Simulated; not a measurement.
```yaml
atoms:
  - { symbol: C, position_ang: [-1.6650, -1.0407, 0.2878] }
  - { symbol: C, position_ang: [-0.7452, -0.2889, -0.1746] }
  - { symbol: C, position_ang: [0.4064, 0.4879, -0.4782] }
  - { symbol: K, position_ang: [-2.7500, -0.2411, -1.9924] }
  - { symbol: Na, position_ang: [0.3583, -0.8422, 1.7069] }
  - { symbol: H, position_ang: [0.3278, 1.5853, -0.4213] }
  - { symbol: H, position_ang: [1.0742, 0.1417, -1.2832] }
```

Geometry: r2SCAN-D4/def2-SVP.

Computed with isolated molecule in a Gaussian basis; Kohn-Sham density functional theory, functional PBE0.

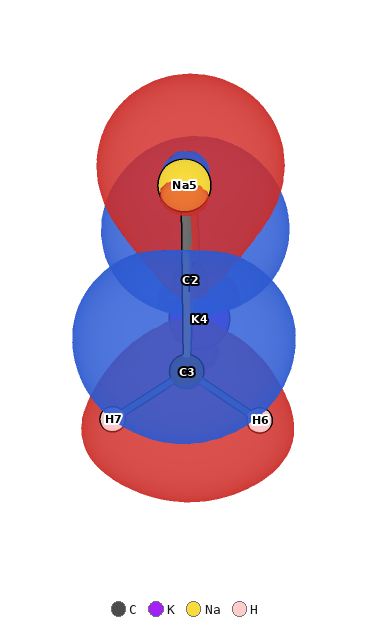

C$_{3}$H$_{2}$KNa. The HOMO at ±0.08 Å⁻³ᐟ² (red and blue are the two phases), seen at an oblique angle.

### Where does this orbital lie, and at what energy?

It lies mainly on C3 (about 40 %), C1 (about 30 %), C2 (about 10 %) and Na5 (about 10 %). Its energy is −2.97 eV.

Cost: the run behind this (7 atoms in its input) needed 8.4 s of wall time on one thread of Intel Xeon 6975P-C (Granite Rapids). The host was shared, so the time is rough. The program was a development build.
